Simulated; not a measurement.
# CH₆OSi: a torsion, relaxed point by point

Wanted for CH₆OSi: a torsion, relaxed point by point.

Method: the levels named in each step.

**1. The starting structure**

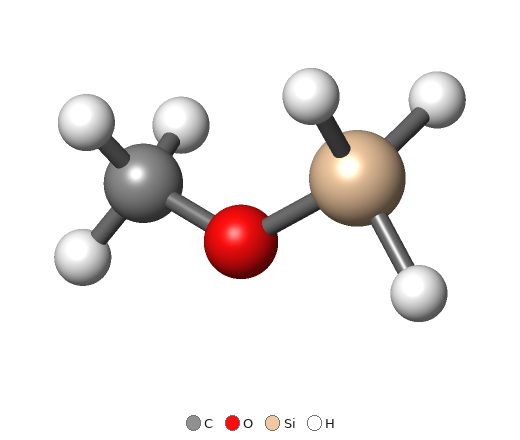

The starting structure, seen from a chosen angle (carbon grey, oxygen red, silicon light orange, hydrogen white).

Coordinates:

```xyz
9

C     1.6632    0.1672    0.2660
O     0.4471    0.2845   -0.4025
Si   -1.0270   -0.2124    0.0517
H     1.9164   -0.8799    0.4384
H     2.4364    0.6241   -0.3538
H     1.6294    0.6808    1.2331
H    -1.0573   -1.6675    0.2517
H    -1.7835    0.2389   -1.1030
H    -1.4398    0.4125    1.3109
```

**2. A rough first relaxation, PBE-D4/def2-SVP**

Contents of input.yaml:

```yaml
crystal:
  periodic: [false, false, false]
  atoms:
    - { symbol: C, position_ang: [1.6632, 0.16724, 0.26598] }
    - { symbol: O, position_ang: [0.4471, 0.28449, -0.40248] }
    - { symbol: Si, position_ang: [-1.02703, -0.21237, 0.05175] }
    - { symbol: H, position_ang: [1.91644, -0.87988, 0.43841] }
    - { symbol: H, position_ang: [2.43642, 0.62412, -0.35379] }
    - { symbol: H, position_ang: [1.62942, 0.68079, 1.23314] }
    - { symbol: H, position_ang: [-1.0573, -1.66749, 0.25173] }
    - { symbol: H, position_ang: [-1.78349, 0.23887, -1.10299] }
    - { symbol: H, position_ang: [-1.43983, 0.41249, 1.31092] }
basis:
  gaussian: { orbitals: def2-SVP }
hamiltonian:
  xc: pbe
  dispersion: d4
relax:
  f_tol: 0.03
  max_steps: 200
```

Started as:

```console
$ dft run input.yaml --threads 4 --pin off --max-ram 10240MiB --backend cpu --events-out ev --progress --plain --runs-dir out
```

The log of the run, cut to the lines that bear on the results:

```text
Warning: RAYON_NUM_THREADS=4 ignored (pool sized by the plan → 4); use --threads N
[...]
Functional definition: PBE
[...]
845 factors; their error is unknown
[...]
mean field -11046.59496402 eV, -405.9548772766 hartree, gradient 5.8e-5 eV, S^2 0.000000; 0 other end points of the search recorded, 0 dependent functions left out
[...]
reference -11046.59499735 eV, -405.9548785016 hartree; 17, 17 occupied and 59, 59 virtual orbitals, 845 factors
relax step   1: F+E_penalty+E_count = -11046.72494052 eV  Δ(F+E_penalty+E_count) = +0.000e0 eV  max|allowed force component| = 1.250e0 eV/Å  Δτ_max = 0.0000 Å  (23 SCF iters, accepted)
[...]
Atom 1 at     0.495595     0.345236    -0.499836 Å, force     0.001215    -0.000537     0.001516 eV/Å
Atom 2 at    -1.009663    -0.193038     0.016866 Å, force     0.001051     0.000955    -0.001571 eV/Å
Atom 3 at     1.897042    -0.908371     0.452147 Å, force    -0.000970    -0.001430     0.001168 eV/Å
Atom 4 at     2.524182     0.606769    -0.284544 Å, force     0.002077     0.002262    -0.003770 eV/Å
Atom 5 at     1.606932     0.677022     1.259917 Å, force    -0.001156    -0.000414     0.001692 eV/Å
Atom 6 at    -1.013957    -1.688571     0.224226 Å, force     0.000066    -0.001210     0.000987 eV/Å
Atom 7 at    -1.976988     0.180512    -1.063730 Å, force     0.000045     0.000606    -0.001146 eV/Å
Atom 8 at    -1.406698     0.460495     1.318746 Å, force    -0.000164    -0.000094     0.001561 eV/Å
Dipole moment:     0.117238    -0.068655     0.176920 e Å
```

It took 4.6 s on 4 threads of Arm Neoverse V1, shared host; peak memory 0.14 GiB.

Relaxation path:

| step | energy from step 1 (eV) | largest force component (eV/Å) |
| --- | --- | --- |
| 1 | 0.0000 | 1.2505 |
| 2 | -0.1653 | 0.6885 |
| 3 | -0.1871 | 0.2259 |
| 4 | -0.1967 | 0.1107 |
| 5 | -0.1974 | 0.0626 |
| 6 | -0.1975 | 0.0038 |

Step 1 is the start.

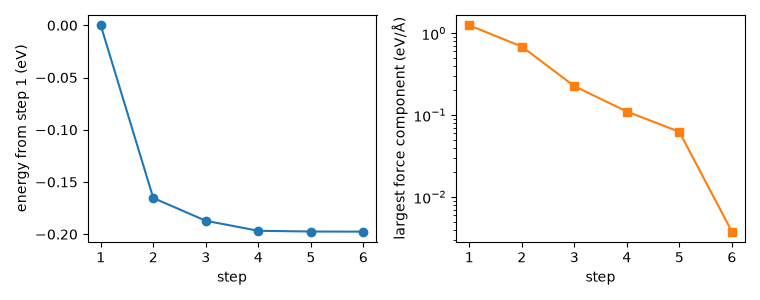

Energy and largest force along the relaxation.

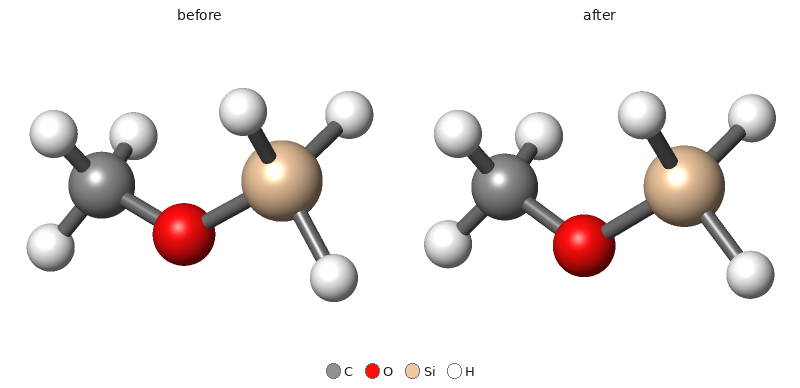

Before and after, at one scale.

Before: Bond lengths: C1–O2 1.393 Å, O2–Si3 1.621 Å, C1–H4 1.091 Å, C1–H5 1.091 Å, C1–H6 1.096 Å, Si3–H7 1.469 Å, Si3–H8 1.452 Å, Si3–H9 1.465 Å. Angles: C1–O2–Si3 129.3°, O2–C1–H4 111.1°, O2–C1–H5 108.1°, O2–C1–H6 110.9°, H4–C1–H5 109.1°, H4–C1–H6 108.5°, H5–C1–H6 109.1°, O2–Si3–H7 111.1°, O2–Si3–H8 99.0°, O2–Si3–H9 111.5°, H7–Si3–H8 113.9°, H7–Si3–H9 107.4°, H8–Si3–H9 113.8°.

After: Bond lengths: C1–O2 1.413 Å, O2–Si3 1.680 Å, C1–H4 1.116 Å, C1–H5 1.109 Å, C1–H6 1.116 Å, Si3–H7 1.510 Å, Si3–H8 1.498 Å, Si3–H9 1.510 Å. Angles: C1–O2–Si3 122.4°, O2–C1–H4 112.3°, O2–C1–H5 108.6°, O2–C1–H6 112.3°, H4–C1–H5 107.8°, H4–C1–H6 107.8°, H5–C1–H6 107.8°, O2–Si3–H7 111.2°, O2–Si3–H8 106.1°, O2–Si3–H9 111.2°, H7–Si3–H8 110.1°, H7–Si3–H9 108.0°, H8–Si3–H9 110.1°.

**3. Relaxation, PBE0-D4/def2-TZVPP**

Contents of input.yaml:

```yaml
crystal:
  periodic: [false, false, false]
  atoms:
    - { symbol: C, position_ang: [1.66848546, 0.16820564, 0.26887681] }
    - { symbol: O, position_ang: [0.49559511, 0.34523608, -0.49983563] }
    - { symbol: Si, position_ang: [-1.00966295, -0.19303821, 0.01686628] }
    - { symbol: H, position_ang: [1.8970417, -0.90837057, 0.45214742] }
    - { symbol: H, position_ang: [2.52418152, 0.60676852, -0.28454442] }
    - { symbol: H, position_ang: [1.60693224, 0.67702224, 1.25991749] }
    - { symbol: H, position_ang: [-1.01395709, -1.68857112, 0.22422599] }
    - { symbol: H, position_ang: [-1.97698779, 0.18051208, -1.06372962] }
    - { symbol: H, position_ang: [-1.4066982, 0.46049534, 1.31874568] }
basis:
  gaussian: { orbitals: def2-TZVPP }
hamiltonian:
  xc: pbe0
  dispersion: d4
relax:
  f_tol: 0.002
  max_steps: 150
```

Started as:

```console
$ dft run input.yaml --threads 4 --pin off --max-ram 10240MiB --backend cpu --events-out ev --progress --plain --runs-dir out
```

The log of the run, cut to the lines that bear on the results:

```text
Warning: RAYON_NUM_THREADS=4 ignored (pool sized by the plan → 4); use --threads N
[...]
Functional definition: PBE0
[...]
976 factors; their error is unknown
[...]
mean field -11054.52919472 eV, -406.2464548768 hartree, gradient 6.6e-5 eV, S^2 0.000000; 0 other end points of the search recorded, 0 dependent functions left out
[...]
reference -11054.52922604 eV, -406.2464560279 hartree; 17, 17 occupied and 171, 171 virtual orbitals, 976 factors
[...]
Atom 4 at     2.490287     0.595316    -0.274397 Å, force     0.000202     0.000115    -0.000164 eV/Å
Atom 5 at     1.576820     0.665979     1.244058 Å, force     0.000101    -0.000038    -0.000042 eV/Å
Atom 6 at    -0.978805    -1.662301     0.224264 Å, force    -0.000250    -0.000053    -0.000093 eV/Å
Atom 7 at    -1.951751     0.176478    -1.046750 Å, force     0.000135     0.000092    -0.000141 eV/Å
Atom 8 at    -1.366018     0.455966     1.303147 Å, force    -0.000269     0.000023    -0.000044 eV/Å
Dipole moment:     0.140025    -0.060754     0.169548 e Å
```

It took 16 s on 4 threads of Arm Neoverse V1, shared host; peak memory 0.38 GiB.

The steps of the relaxation:

```
step  E - E(step 1) (eV)  largest force component (eV/Å)
   1              0.0000                          0.6525
   2             -0.0442                          0.5130
   3             -0.0533                          0.0780
   4             -0.0535                          0.0273
   5             -0.0535                          0.0041
   6             -0.0535                          0.0134
   7             -0.0535                          0.0003
```

Step 1 is the start. Step 6 was tried and not accepted.

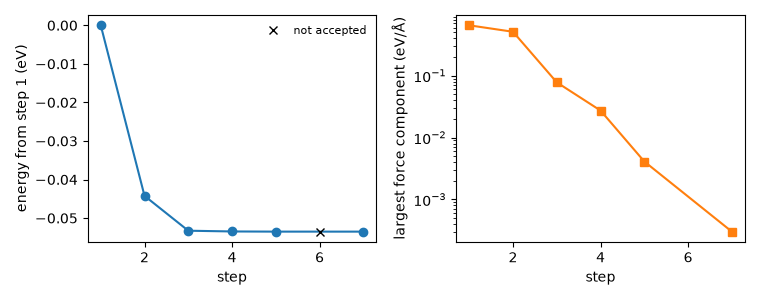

Energy and largest force along the relaxation.

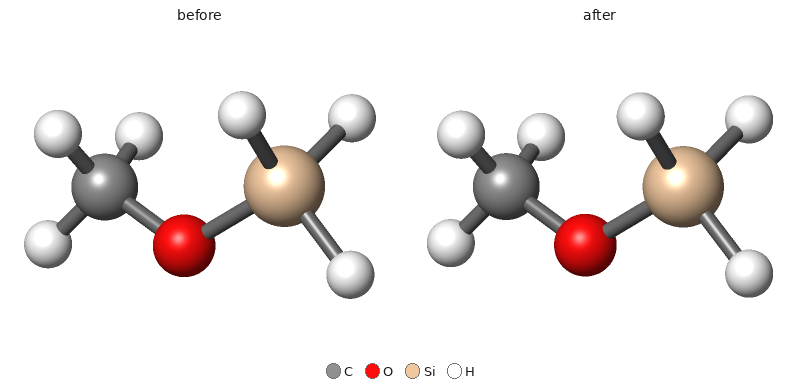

The structure before (left) and after (right) the relaxation, drawn at the same scale.

Before: Bond lengths: C1–O2 1.413 Å, O2–Si3 1.680 Å, C1–H4 1.116 Å, C1–H5 1.109 Å, C1–H6 1.116 Å, Si3–H7 1.510 Å, Si3–H8 1.498 Å, Si3–H9 1.510 Å. Angles: C1–O2–Si3 122.4°, O2–C1–H4 112.3°, O2–C1–H5 108.6°, O2–C1–H6 112.3°, H4–C1–H5 107.8°, H4–C1–H6 107.8°, H5–C1–H6 107.8°, O2–Si3–H7 111.2°, O2–Si3–H8 106.1°, O2–Si3–H9 111.2°, H7–Si3–H8 110.1°, H7–Si3–H9 108.0°, H8–Si3–H9 110.1°.

After: Bond lengths: C1–O2 1.408 Å, O2–Si3 1.642 Å, C1–H4 1.096 Å, C1–H5 1.090 Å, C1–H6 1.096 Å, Si3–H7 1.490 Å, Si3–H8 1.480 Å, Si3–H9 1.490 Å. Angles: C1–O2–Si3 122.3°, O2–C1–H4 111.5°, O2–C1–H5 108.3°, O2–C1–H6 111.5°, H4–C1–H5 108.4°, H4–C1–H6 108.5°, H5–C1–H6 108.4°, O2–Si3–H7 110.9°, O2–Si3–H8 106.5°, O2–Si3–H9 110.9°, H7–Si3–H8 110.3°, H7–Si3–H9 107.8°, H8–Si3–H9 110.3°.

**4. Turn 0°, PBE0-D4/def2-TZVP**

Contents of input.yaml:

```yaml
crystal:
  periodic: [false, false, false]
  atoms:
    - { symbol: C, position_ang: [1.65297348, 0.1629023, 0.27371231] }
    - { symbol: O, position_ang: [0.48430101, 0.33929952, -0.4919405] }
    - { symbol: Si, position_ang: [-0.98628373, -0.18738099, 0.01420189] }
    - { symbol: H, position_ang: [1.86364769, -0.89906909, 0.44714879] }
    - { symbol: H, position_ang: [2.49058916, 0.59592996, -0.27543286] }
    - { symbol: H, position_ang: [1.57733726, 0.66634232, 1.24483349] }
    - { symbol: H, position_ang: [-0.97920598, -1.66287244, 0.2242038] }
    - { symbol: H, position_ang: [-1.95170724, 0.17678532, -1.04749827] }
    - { symbol: H, position_ang: [-1.36672165, 0.45632312, 1.30344136] }
basis:
  gaussian: { orbitals: def2-TZVP }
hamiltonian:
  xc: pbe0
  dispersion: d4
output:
  forces: true
```

Started as:

```console
$ dft run input.yaml --threads 4 --pin off --max-ram 10240MiB --backend cpu --events-out ev --progress --plain --runs-dir out
```

The log of the run, cut to the lines that bear on the results:

```text
Warning: RAYON_NUM_THREADS=4 ignored (pool sized by the plan → 4); use --threads N
[...]
Functional definition: PBE0
[...]
863 factors; their error is unknown
[...]
mean field -11054.54125781 eV, -406.2468981874 hartree, gradient 3.5e-5 eV, S^2 0.000000; 0 other end points of the search recorded, 0 dependent functions left out
[...]
reference -11054.54128853 eV, -406.2468993161 hartree; 17, 17 occupied and 118, 118 virtual orbitals, 863 factors
[...]
Atom 4 at     2.490589     0.595930    -0.275433 Å, force    -0.000164    -0.000109     0.000146 eV/Å
Atom 5 at     1.577337     0.666342     1.244833 Å, force     0.000117    -0.000149    -0.000064 eV/Å
Atom 6 at    -0.979206    -1.662872     0.224204 Å, force     0.000033     0.000058    -0.000129 eV/Å
Atom 7 at    -1.951707     0.176785    -1.047498 Å, force     0.000110     0.000034    -0.000058 eV/Å
Atom 8 at    -1.366722     0.456323     1.303441 Å, force     0.000034     0.000036    -0.000101 eV/Å
Dipole moment:     0.142465    -0.060585     0.170038 e Å
```

Wall time 1.2 s (4 threads of Arm Neoverse V1, shared host); peak memory 0.22 GiB.

The dihedral of atoms 1, 2, 3, 7 is held, and an outer optimiser relaxed the rest on the program's forces (PBE0-D4/def2-TZVP); its steps aren't shown.

**5. Turn 20°, PBE0-D4/def2-TZVP**

Contents of input.yaml:

```yaml
crystal:
  periodic: [false, false, false]
  atoms:
    - { symbol: C, position_ang: [1.65552701, 0.18058773, 0.28557966] }
    - { symbol: O, position_ang: [0.47657805, 0.37577678, -0.45819148] }
    - { symbol: Si, position_ang: [-0.98975676, -0.19809188, 0.00485684] }
    - { symbol: H, position_ang: [1.77762607, -0.86819767, 0.58096043] }
    - { symbol: H, position_ang: [2.50499848, 0.46634667, -0.33711883] }
    - { symbol: H, position_ang: [1.66507269, 0.80003618, 1.1897414] }
    - { symbol: H, position_ang: [-0.84580157, -1.56564723, 0.58063265] }
    - { symbol: H, position_ang: [-1.84752973, -0.21829823, -1.20234774] }
    - { symbol: H, position_ang: [-1.60989255, 0.6681266, 1.04612306] }
basis:
  gaussian: { orbitals: def2-TZVP }
hamiltonian:
  xc: pbe0
  dispersion: d4
output:
  forces: true
```

Started as:

```console
$ dft run input.yaml --threads 4 --pin off --max-ram 10240MiB --backend cpu --events-out ev --progress --plain --runs-dir out
```

The log of the run, cut to the lines that bear on the results:

```text
Warning: RAYON_NUM_THREADS=4 ignored (pool sized by the plan → 4); use --threads N
[...]
Functional definition: PBE0
[...]
863 factors; their error is unknown
[...]
mean field -11054.53036096 eV, -406.2464977356 hartree, gradient 3.4e-5 eV, S^2 0.000000; 0 other end points of the search recorded, 0 dependent functions left out
[...]
reference -11054.53039176 eV, -406.2464988672 hartree; 17, 17 occupied and 118, 118 virtual orbitals, 863 factors
[...]
Atom 4 at     2.504998     0.466347    -0.337119 Å, force    -0.000101     0.000021    -0.000035 eV/Å
Atom 5 at     1.665073     0.800036     1.189741 Å, force    -0.000245     0.000056    -0.000112 eV/Å
Atom 6 at    -0.845802    -1.565647     0.580633 Å, force    -0.004725    -0.015859    -0.036785 eV/Å
Atom 7 at    -1.847530    -0.218298    -1.202348 Å, force     0.000009     0.001752     0.000247 eV/Å
Atom 8 at    -1.609893     0.668127     1.046123 Å, force    -0.001159    -0.000081    -0.000022 eV/Å
Dipole moment:     0.146948    -0.072199     0.160686 e Å
```

Run time: 1.2 s. Hardware: 4 threads of Arm Neoverse V1, shared host; peak memory 0.22 GiB.

**6. Turn 40°, PBE0-D4/def2-TZVP**

Contents of input.yaml:

```yaml
crystal:
  periodic: [false, false, false]
  atoms:
    - { symbol: C, position_ang: [1.66317432, 0.20328715, 0.3032361] }
    - { symbol: O, position_ang: [0.46460872, 0.41726711, -0.4006914] }
    - { symbol: Si, position_ang: [-0.99629909, -0.21389037, -0.00631862] }
    - { symbol: H, position_ang: [1.70180826, -0.79792197, 0.74777879] }
    - { symbol: H, position_ang: [2.49776072, 0.30579291, -0.39324737] }
    - { symbol: H, position_ang: [1.78551159, 0.94241212, 1.10220003] }
    - { symbol: H, position_ang: [-0.80837636, -1.39793985, 0.87977376] }
    - { symbol: H, position_ang: [-1.68637486, -0.60233567, -1.26021706] }
    - { symbol: H, position_ang: [-1.83349426, 0.78052261, 0.71819407] }
basis:
  gaussian: { orbitals: def2-TZVP }
hamiltonian:
  xc: pbe0
  dispersion: d4
output:
  forces: true
```

Started as:

```console
$ dft run input.yaml --threads 4 --pin off --max-ram 10240MiB --backend cpu --events-out ev --progress --plain --runs-dir out
```

The log of the run, cut to the lines that bear on the results:

```text
Warning: RAYON_NUM_THREADS=4 ignored (pool sized by the plan → 4); use --threads N
[...]
Functional definition: PBE0
[...]
863 factors; their error is unknown
[...]
mean field -11054.50757743 eV, -406.2456604563 hartree, gradient 3.6e-5 eV, S^2 0.000000; 0 other end points of the search recorded, 0 dependent functions left out
[...]
reference -11054.50760845 eV, -406.2456615961 hartree; 17, 17 occupied and 118, 118 virtual orbitals, 863 factors
[...]
Atom 4 at     2.497761     0.305793    -0.393247 Å, force     0.000052    -0.000047     0.000035 eV/Å
Atom 5 at     1.785512     0.942412     1.102200 Å, force     0.000008    -0.000000     0.000006 eV/Å
Atom 6 at    -0.808376    -1.397940     0.879774 Å, force     0.001540    -0.027111    -0.036533 eV/Å
Atom 7 at    -1.686375    -0.602336    -1.260217 Å, force     0.000106    -0.000199    -0.000017 eV/Å
Atom 8 at    -1.833494     0.780523     0.718194 Å, force     0.000006     0.000057    -0.000122 eV/Å
Dipole moment:     0.157173    -0.082453     0.153996 e Å
```

Wall time 1.2 s (4 threads of Arm Neoverse V1, shared host); peak memory 0.22 GiB.

**7. Turn 60°, PBE0-D4/def2-TZVP**

Contents of input.yaml:

```yaml
crystal:
  periodic: [false, false, false]
  atoms:
    - { symbol: C, position_ang: [1.66047093, 0.24398137, 0.33836696] }
    - { symbol: O, position_ang: [0.43475421, 0.51062328, -0.29550803] }
    - { symbol: Si, position_ang: [-0.99540825, -0.24076589, -0.02831649] }
    - { symbol: H, position_ang: [1.57475187, -0.55989701, 1.07862909] }
    - { symbol: H, position_ang: [2.40385656, -0.05041818, -0.40760371] }
    - { symbol: H, position_ang: [2.01542396, 1.1452185, 0.84581039] }
    - { symbol: H, position_ang: [-0.81991998, -1.28613475, 1.0199775] }
    - { symbol: H, position_ang: [-1.47598169, -0.87445502, -1.28337917] }
    - { symbol: H, position_ang: [-2.00896151, 0.74756179, 0.42283417] }
basis:
  gaussian: { orbitals: def2-TZVP }
hamiltonian:
  xc: pbe0
  dispersion: d4
output:
  forces: true
```

Started as:

```console
$ dft run input.yaml --threads 4 --pin off --max-ram 10240MiB --backend cpu --events-out ev --progress --plain --runs-dir out
```

The log of the run, cut to the lines that bear on the results:

```text
Warning: RAYON_NUM_THREADS=4 ignored (pool sized by the plan → 4); use --threads N
[...]
Functional definition: PBE0
[...]
863 factors; their error is unknown
[...]
mean field -11054.49486621 eV, -406.2451933275 hartree, gradient 3.5e-5 eV, S^2 0.000000; 0 other end points of the search recorded, 0 dependent functions left out
[...]
reference -11054.49489717 eV, -406.2451944653 hartree; 17, 17 occupied and 118, 118 virtual orbitals, 863 factors
[...]
Atom 4 at     2.403857    -0.050418    -0.407604 Å, force     0.000075    -0.000023     0.000026 eV/Å
Atom 5 at     2.015424     1.145218     0.845810 Å, force     0.000003    -0.000016    -0.000013 eV/Å
Atom 6 at    -0.819920    -1.286135     1.019977 Å, force    -0.000103     0.000224     0.000234 eV/Å
Atom 7 at    -1.475982    -0.874455    -1.283379 Å, force     0.000005     0.000001     0.000001 eV/Å
Atom 8 at    -2.008962     0.747562     0.422834 Å, force     0.000015    -0.000005     0.000033 eV/Å
Dipole moment:     0.167586    -0.095389     0.142598 e Å
```

Wall time 1.2 s (4 threads of Arm Neoverse V1, shared host); peak memory 0.22 GiB.

(Part 1 of 4 ends here.)
